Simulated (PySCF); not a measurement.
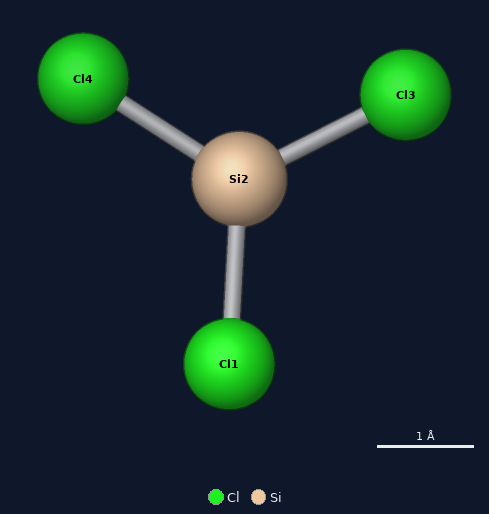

Fig. 1: The structure (ball-and-stick view, seen on its broad side; atoms are numbered from 1 in the order of the input). Bond lengths as drawn: Cl–Si 1.95 Å.

Run report: SiCl₃ (charge +1), single-point calculation

SiCl₃, charge +1, SMILES Cl[Si+](Cl)Cl, computed with CCSD(T)/6-31G, RHF (PySCF 2.14.0).

The geometry comes from this level: PBE0-D4/def2-TZVP.

Log
```
PySCF version 2.14.0

[INPUT] num. atoms = 4
[INPUT] num. electrons = 64
[INPUT] charge = 1
[INPUT] spin (= nelec alpha-beta = 2S) = 0
[INPUT] symmetry False subgroup None
[INPUT] Mole.unit = angstrom
[INPUT] Symbol           X                Y                Z      unit          X                Y                Z       unit  Magmom
[INPUT]  1 Cl    -1.556000000000  -0.622300000000   0.990900000000 AA   -2.940413849823  -1.175976567317   1.872529616832 Bohr   0.0
[INPUT]  2 Si     0.000000000000  -0.000100000000  -0.000100000000 AA    0.000000000000  -0.000188972612  -0.000188972612 Bohr   0.0
[INPUT]  3 Cl     1.772000000000  -0.669600000000   0.449500000000 AA    3.348594692729  -1.265360613009   0.849431892992 Bohr   0.0
[INPUT]  4 Cl    -0.216000000000   1.292000000000  -1.440300000000 AA   -0.408180842906   2.441526152938  -2.721772537211 Bohr   0.0

nuclear repulsion = 330.127151083418
number of shells = 28
number of NR pGTOs = 184
number of NR cGTOs = 52
basis = 6-31g
ecp = {}

******** <class 'pyscf.scf.hf.RHF'> ********
method = RHF
initial guess = minao
damping factor = 0
level_shift factor = 0
DIIS = <class 'pyscf.scf.diis.CDIIS'>
diis_start_cycle = 1
diis_space = 8
diis_damp = 0
SCF conv_tol = 1e-10
SCF conv_tol_grad = None
SCF max_cycles = 50
direct_scf = True
direct_scf_tol = 1e-13
Set gradient conv threshold to 1e-05
Initial guess from minao.
init E= -1668.25924109628
  HOMO = -0.438343405172828  LUMO = -0.0106736996503329  gap/eV = 11.63749
cycle= 1 E= -1666.8541609965  delta_E= 1.41  |g|= 0.526  |ddm|= 2.24
  HOMO = -0.734286383070991  LUMO = -0.331928269719499  gap/eV = 10.94872
cycle= 2 E= -1666.97381787152  delta_E= -0.12  |g|= 0.187  |ddm|= 1.55
  HOMO = -0.726084217652763  LUMO = -0.240053225202729  gap/eV = 13.22558
cycle= 3 E= -1666.98694037456  delta_E= -0.0131  |g|= 0.0297  |ddm|= 0.405
  HOMO = -0.715774531429864  LUMO = -0.231357371966005  gap/eV = 13.18166
cycle= 4 E= -1666.98731142524  delta_E= -0.000371  |g|= 0.00707  |ddm|= 0.0585
  HOMO = -0.716706126084302  LUMO = -0.231031774976859  gap/eV = 13.21587
cycle= 5 E= -1666.987361601  delta_E= -5.02e-05  |g|= 0.00146  |ddm|= 0.0289
  HOMO = -0.716802533154151  LUMO = -0.231065158542147  gap/eV = 13.21759
cycle= 6 E= -1666.98736410658  delta_E= -2.51e-06  |g|= 0.000308  |ddm|= 0.00595
  HOMO = -0.716768576796337  LUMO = -0.231022762673575  gap/eV = 13.21782
cycle= 7 E= -1666.98736421286  delta_E= -1.06e-07  |g|= 4.01e-05  |ddm|= 0.00115
  HOMO = -0.716763226177519  LUMO = -0.231025801465765  gap/eV = 13.21759
cycle= 8 E= -1666.98736421452  delta_E= -1.66e-09  |g|= 5.86e-06  |ddm|= 0.000164
  HOMO = -0.716762288962452  LUMO = -0.231026017633068  gap/eV = 13.21756
cycle= 9 E= -1666.98736421455  delta_E= -2.55e-11  |g|= 6.23e-07  |ddm|= 2.17e-05
  HOMO = -0.716762270503791  LUMO = -0.231026071708474  gap/eV = 13.21756
Extra cycle  E= -1666.98736421455  delta_E= 2.5e-12  |g|= 2.11e-07  |ddm|= 1.67e-06
converged SCF energy = -1666.98736421455

******** <class 'pyscf.cc.ccsd.CCSD'> ********
CC2 = 0
CCSD nocc = 12, nmo = 32
frozen orbitals 20
max_cycle = 50
direct = 0
conv_tol = 1e-07
conv_tol_normt = 1e-05
diis_space = 6
diis_start_cycle = 0
diis_start_energy_diff = 1e+09
Init t2, MP2 energy = -1667.16075819191  E_corr(MP2) -0.173393977363666
Init E_corr(CCSD) = -0.173393977363689
cycle = 1  E_corr(CCSD) = -0.182528755501181  dE = -0.00913477814  norm(t1,t2) = 0.0657713
cycle = 2  E_corr(CCSD) = -0.189360774747872  dE = -0.00683201925  norm(t1,t2) = 0.0188241
cycle = 3  E_corr(CCSD) = -0.190165687503735  dE = -0.000804912756  norm(t1,t2) = 0.00973778
cycle = 4  E_corr(CCSD) = -0.191435190885341  dE = -0.00126950338  norm(t1,t2) = 0.00403453
cycle = 5  E_corr(CCSD) = -0.191322497359794  dE = 0.000112693526  norm(t1,t2) = 0.000724715
cycle = 6  E_corr(CCSD) = -0.191317040265845  dE = 5.45709395e-06  norm(t1,t2) = 0.000156598
cycle = 7  E_corr(CCSD) = -0.191317313278984  dE = -2.73013139e-07  norm(t1,t2) = 4.82603e-05
cycle = 8  E_corr(CCSD) = -0.191317265584031  dE = 4.76949526e-08  norm(t1,t2) = 8.79922e-06
CCSD converged
E(CCSD) = -1667.178681480129  E_corr = -0.1913172655840314
CCSD(T) correction = -0.00651117970596971
E(CCSD(T)) = -1667.185192660

WARN: System has nonzero charge 1; the dipole moment is origin-dependent.
Location of origin: [0. 0. 0.]

Dipole moment(X, Y, Z, Debye):  0.00005, -0.00063, -0.00067
 ** Mulliken pop  **
pop of  0 Cl 1s           1.99971
pop of  0 Cl 2s           1.99860
pop of  0 Cl 3s           1.39763
pop of  0 Cl 4s           0.61088
pop of  0 Cl 2px          1.99288
pop of  0 Cl 2py          1.99428
pop of  0 Cl 2pz          1.99386
pop of  0 Cl 3px          1.11177
pop of  0 Cl 3py          1.25955
pop of  0 Cl 3pz          1.21411
pop of  0 Cl 4px          0.38180
pop of  0 Cl 4py          0.55185
pop of  0 Cl 4pz          0.50344
pop of  1 Si 1s           1.99978
pop of  1 Si 2s           1.99828
pop of  1 Si 3s           1.12239
pop of  1 Si 4s          -0.07573
pop of  1 Si 2px          1.99234
pop of  1 Si 2py          1.99097
pop of  1 Si 2pz          1.99130
pop of  1 Si 3px          0.72668
pop of  1 Si 3py          0.51642
pop of  1 Si 3pz          0.56748
pop of  1 Si 4px          0.02235
pop of  1 Si 4py          0.06331
pop of  1 Si 4pz          0.05336
pop of  2 Cl 1s           1.99971
pop of  2 Cl 2s           1.99860
pop of  2 Cl 3s           1.39764
pop of  2 Cl 4s           0.61088
pop of  2 Cl 2px          1.99228
pop of  2 Cl 2py          1.99423
pop of  2 Cl 2pz          1.99451
pop of  2 Cl 3px          1.04391
pop of  2 Cl 3py          1.25378
pop of  2 Cl 3pz          1.28773
pop of  2 Cl 4px          0.33128
pop of  2 Cl 4py          0.54755
pop of  2 Cl 4pz          0.55827
pop of  3 Cl 1s           1.99971
pop of  3 Cl 2s           1.99860
pop of  3 Cl 3s           1.39764
pop of  3 Cl 4s           0.61088
pop of  3 Cl 2px          1.99485
pop of  3 Cl 2py          1.99322
pop of  3 Cl 2pz          1.99295
pop of  3 Cl 3px          1.33588
pop of  3 Cl 3py          1.13849
pop of  3 Cl 3pz          1.11106
pop of  3 Cl 4px          0.54869
pop of  3 Cl 4py          0.46170
pop of  3 Cl 4pz          0.42670
 ** Mulliken atomic charges  **
charge of    0Cl =     -0.01036
charge of    1Si =      1.03108
charge of    2Cl =     -0.01036
charge of    3Cl =     -0.01036
```

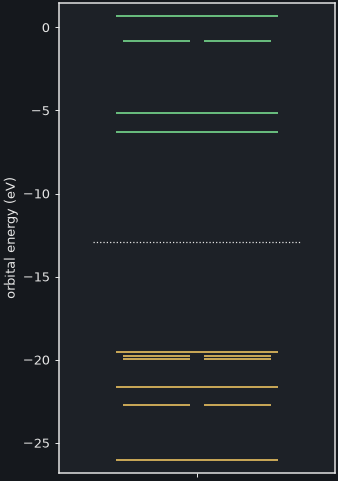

Fig. 2: Orbital energies near the frontier (SCF reference); the dotted line parts filled from empty levels, and levels within 0.02 eV of each other stand side by side. Highest filled −19.50 eV, lowest empty −6.29 eV, 13.21 eV apart.

This output came from the following input.

Input (input.py)
```python
# Cl[Si+](Cl)Cl
from pyscf import gto, cc

mol = gto.M(
    atom='''
Cl    -1.556000    -0.622300     0.990900
Si     0.000000    -0.000100    -0.000100
Cl     1.772000    -0.669600     0.449500
Cl    -0.216000     1.292000    -1.440300
''',
    verbose=4,
    max_memory=1860,
    spin=0,
    basis='6-31g',
    charge=1,
)

hf = mol.RHF()
hf.conv_tol = 1e-10
hf.kernel()
if not hf.converged:
    hf = hf.newton().run(hf.mo_coeff, hf.mo_occ)

mycc = cc.CCSD(hf, frozen=20)
mycc.kernel()
e_t = mycc.ccsd_t()
e_tot = mycc.e_tot + e_t
print('E(%s) = %.9f' % ('CCSD(T)', e_tot))
dip = hf.dip_moment()
pop, q = hf.mulliken_pop()
```

Command:
```bash
OMP_NUM_THREADS=1 python input.py
```

Summary

| quantity | value |
| --- | --- |
| outcome | converged |
| total energy | −1667.185193 hartree |
| SCF energy | −1666.987364 hartree |
| correlation energy | −0.197828 hartree |
| (T) correction | −0.006511 hartree |
| basis functions | 52 |
| T1 diagnostic | 0.016 |
| HOMO of the SCF reference | −19.50 eV |
| LUMO of the SCF reference | −6.29 eV |
| hardware | 1 thread of Intel Xeon @ 2.70GHz, 189 GiB of memory available, shared host |
| wall time | 2.2 s |
| peak memory | 0.14 GiB |

Further notes kept with the run: dipole of an ion depends on the origin.
